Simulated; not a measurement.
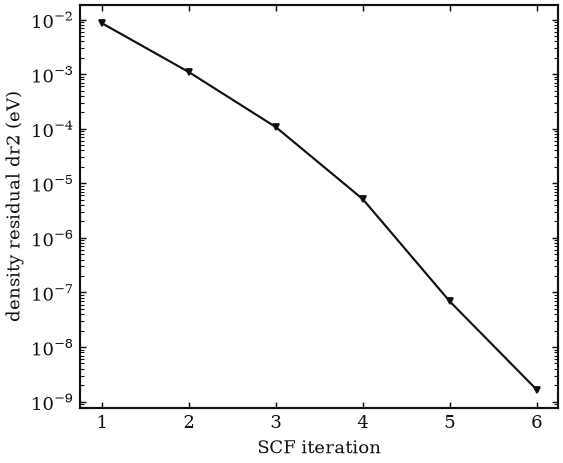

The plot shows the SCF iterations of a calculation: density residual dr2. The starting density is a sum of atomic densities corrected by a trained network.

SiC2 (6 atoms in the cell), run with an electronic-structure code.

```
crystal:
  lattice:
    - [-1.4726224034, 1.4726224034, 6.2694012077]
    - [1.4726224034, -1.4726224034, 6.2694012077]
    - [1.4726224034, 1.4726224034, -6.2694012077]
  atoms:
    - { symbol: Si, position: [0.0, 0.0, 0.0] }
    - { symbol: Si, position: [0.75, 0.25, 0.5] }
    - { symbol: C, position: [0.6596757337, 0.6596757337, 0.0] }
    - { symbol: C, position: [0.3403242663, 0.3403242663, 0.0] }
    - { symbol: C, position: [0.4096757337, 0.9096757337, 0.5] }
    - { symbol: C, position: [0.0903242663, 0.5903242663, 0.5] }
basis:
  ecutwfc: 420
kpoints:
  mp_grid: { grid: [14, 14, 14] }
hamiltonian:
  xc: pbe
scf:
  occupations: { method: fixed }
  max_iter: 60
output:
  forces: true
  eigenvalues: true
  stress: true
```

Command:
```bash
dft run input.yaml --threads 1 --pin off --max-ram 2560MiB --backend cpu --events-out ev --progress --plain --runs-dir out
```

Was self-consistency reached?

Converged, in 6 iterations. The residual falls at every step.

Is anything amiss with this input?

The input holds an odd setting (fixed occupations whatever the gap). The SCF closed; whether the result suffers isn't judged here.

Run time: the run behind this (6 atoms in its input) needed 31 s of wall time on one thread of Intel Xeon at 2.5 GHz (Skylake/Cascade Lake), with a peak memory of 0.46 GiB. The host was shared, and the program was a development build.
